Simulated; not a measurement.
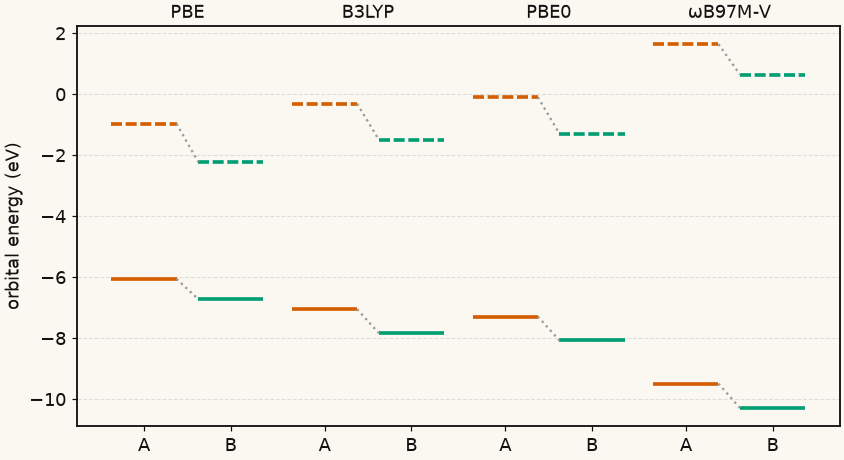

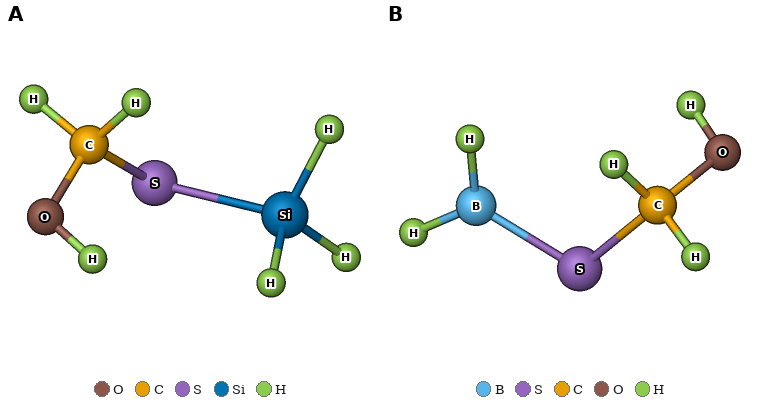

One change: A, CH₆OSSi (SMILES OCS[SiH3]), becomes B, CH₅BOS (SMILES BSCO). SiH₃ on S is replaced by BH₂. HOMO (solid) and LUMO (dashed) computed in def2-TZVPP at PBE0-D4/def2-TZVP geometries, both minima by their frequencies, gas phase. Empty levels above zero depend strongly on the basis.

What does the change do to HOMO and LUMO?

Answer. PBE: the HOMO falls by 0.66 eV, the LUMO falls by 1.25 eV, and the separation goes from 5.09 to 4.50 eV. B3LYP: the HOMO falls by 0.79 eV, the LUMO falls by 1.18 eV, and the separation goes from 6.74 to 6.35 eV. PBE0: the HOMO falls by 0.79 eV, the LUMO falls by 1.20 eV, and the separation goes from 7.19 to 6.78 eV. ωB97M-V: the HOMO falls by 0.81 eV, the LUMO falls by 1.01 eV, and the separation goes from 11.13 to 10.93 eV.

Do the functionals agree on the effect?

Answer. They agree on the direction for both levels; the HOMO shift lies between −0.81 and −0.66 eV and the LUMO shift between −1.25 and −1.01 eV, while the separations themselves differ by up to 6.4 eV between functionals.

Note: one conformer of each flexible molecule.
